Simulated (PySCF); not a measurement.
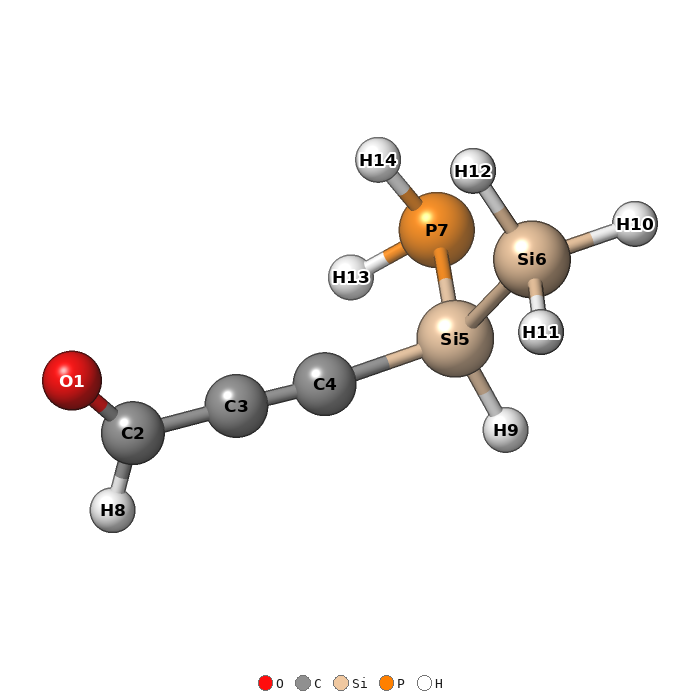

The geometry was computed by an optimisation with GFN2-xTB. No frequency run is at hand to confirm it as a minimum. Method: B3LYP/pcJ-1 indirect spin-spin coupling, non-relativistic, gas phase (PySCF 2.14.0). Isotopes: 13C, 1H, 17O, 31P, 29Si.

Give the spin–spin coupling constants of these pairs, with the number of bonds between them: Si5/P7, Si5/H13, Si6/P7, P7/H9, Si6/H14.

| pair | bonds apart | J (Hz) |
| --- | --- | --- |
| Si5, P7 | 1 | 67.0 |
| Si5, H13 | 2 | 5.0 |
| Si6, P7 | 2 | −11.4 |
| P7, H9 | 2 | 40.0 |
| Si6, H14 | 3 | −1.6 |

The geometry is semi-empirical. Around P, Si such bond lengths and angles can be off by a tenth of an ångström or more and by several degrees, and values that hang on the shape move with them.

The B3LYP/pcJ-1 indirect spin-spin coupling run behind this (14 atoms in its input) took 2.9 min (wall time) on one thread of Arm Neoverse N1, with a peak memory of 1.1 GiB. The host was shared with other jobs.
